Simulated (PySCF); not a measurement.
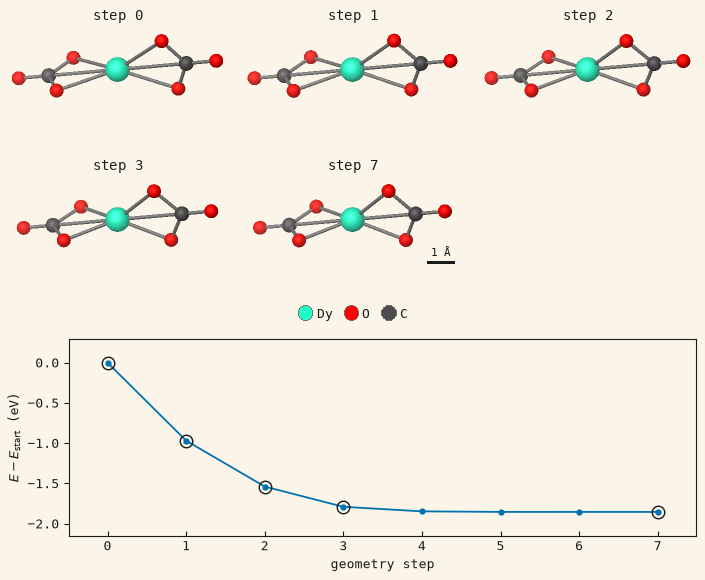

Frames of a relaxation of DyC₂O₆ (charge −1), marked on the history of the run. The picture is a ball-and-stick view, seen at a tilt.

Computed with RKS PBE, Dy lcecp-1-SVP with ECP55, O def2-SVP, C def2-SVP; non-relativistic Hamiltonian with scalar-relativistic core potentials; density fitting in PySCF.

The input:
```
mol = gto.M(atom='''
Dy     0.00000     0.00000     0.00000
O      0.77780     0.77780     2.18640
O     -0.77780    -0.77780     2.18640
C     -0.00000     0.00000     2.86640
O     -0.00000     0.00000     4.11640
O      0.77780    -0.77780    -2.18640
O     -0.77780     0.77780    -2.18640
C      0.00000    -0.00000    -2.86640
O      0.00000    -0.00000    -4.11640''',
    basis={'Dy': 'lcecp-1-SVP', 'O': 'def2-SVP', 'C': 'def2-SVP'},
    ecp={'Dy': 'lcecp-1-SVP'},
    charge=-1, spin=0)
mf = dft.RKS(mol, xc='PBE')
mf.grids.atom_grid = (50, 194)  # f atoms: at least (60, 302), unpruned
mf = mf.density_fit()  # Dy AutoAux, O def2-universal-JKFIT, C def2-universal-JKFIT
mf.conv_tol = 1e-08; mf.max_cycle = 55
mf.kernel(dm0)
# quasi-Newton relaxation in Cartesian coordinates to a largest gradient under 0.00045 Eh/bohr, steps kept in the point group
```

Run as
```bash
OMP_NUM_THREADS=4 python run.py
```

**Describe the path.**

The largest moves after the best rigid fit, 0.32 Å, are those of O2, O3, O6 and O7. By element the largest moves are O 0.32 Å, C 0.23 Å. Dy stays in place. Among the contacts that change: Dy1–O2 2.448 → 2.181 Å, Dy1–C4 2.866 → 2.632 Å, O2–C4 1.293 → 1.367 Å, C4–O5 1.250 → 1.222 Å. Among the angles between lasting bonds that change: O2–Dy1–O3 53.4° → 62.5°, O2–Dy1–O6 142.9° → 136.9°, O2–C4–O3 116.6° → 111.8°. Over 7 geometry steps the energy falls by 1.855 eV. The largest force component goes from 3.8 to 0.002 eV/Å. The run took 33 s on 4 threads of Arm Neoverse V2, with other jobs on the host, peak memory 1.1 GiB. From step 0 to 1: O atoms move most (0.10 Å), energy −0.969 eV. From step 1 to 2: O atoms move most (0.11 Å), energy −0.570 eV. From step 2 to 3: O and C atoms move most (0.10 Å), energy −0.251 eV. From step 3 to 7: O atoms move most (0.06 Å), energy −0.064 eV.

Limits of the set-up: the basis has no diffuse functions, which an anion needs.
